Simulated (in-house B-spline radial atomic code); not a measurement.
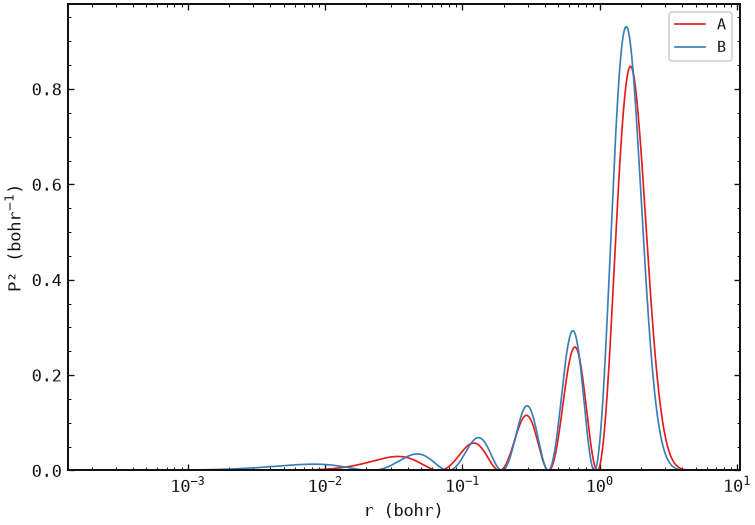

The thorium ion Th⁶⁺; electrons: [Xe] 4f14 5d10 6s2 6p4 (high spin). Computed with an in-house B-spline radial code: non-relativistic PBE0, spin-polarised, spherical density, exact exchange averaged over the configuration, point nucleus, basis-set limit.

The plot shows the radial probability densities P² of 6s up and 6p up.

Which curve belongs to which orbital?

A is 6p up; B is 6s up. 6s up: outer maximum at 1.56 bohr, ⟨r⟩ = 1.65 bohr, 5 nodes, eigenvalue −96.0 eV; 6p up: outer maximum at 1.68 bohr, ⟨r⟩ = 1.78 bohr, 4 nodes, eigenvalue −80.3 eV.

Time and hardware: the run behind this took 1.1 s (wall time) on one thread (processor not recorded).
